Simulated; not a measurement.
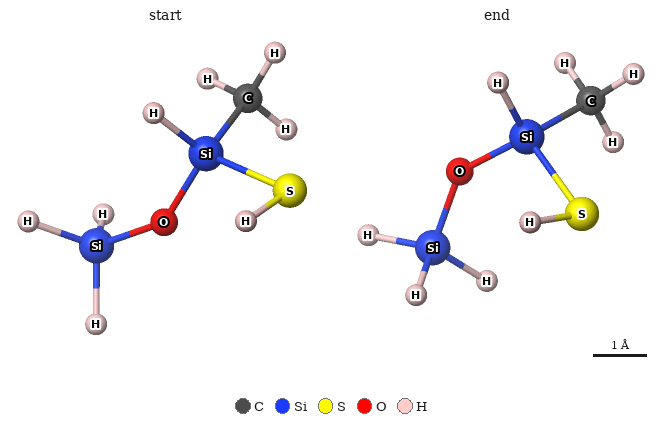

The structure of CH₈OSSi₂ before (left) and after (right) a relaxation, at one scale.

A ball-and-stick model, seen from a free direction.

The start comes from PBE-D4/def2-SVP.

Computed with an electronic-structure code, RKS PBE0-D4/def2-TZVP. (force threshold 0.005 eV/Å; at most 150 steps)

Q: What changed between the two?

A: The energy falls by 13.8 kJ/mol in 63 accepted moves (73 points after the start). The largest force component goes from 0.66 to 0.0041 eV/Å. The line search rejected the trial steps at points 3, 19, 20, 38, 49, 52, 56, 57 and more of the run, counted from 0. The atom that moves furthest after the best rigid fit is an H atom (1.91 Å). Largest moves by element: H 1.91 Å, O 1.21 Å, S 0.90 Å, Si 0.40 Å, C 0.24 Å. Among the contacts that change: O–Si 1.677 → 1.637 Å, H–Si 1.507 → 1.483 Å, C–Si 1.875 → 1.854 Å, H–S 1.362 → 1.344 Å. Among the angles between lasting bonds that change: Si–O–Si 144.1° → 139.9°, O–Si–H 110.6° → 107.5°, O–Si–H 108.3° → 110.7°. Among other motions, groups turn about O–Si by about 160°, O–Si by about 130°.

The PBE0-D4/def2-TZVP relaxation behind this (13 atoms in its input) took 6.5 min on 4 threads of Arm Neoverse V1. The command was `dft run in.yaml --threads 4 --pin off --events-out ev --progress --plain --max-ram 10444MiB`. The host was shared, so the time is rough. The program was a development build.
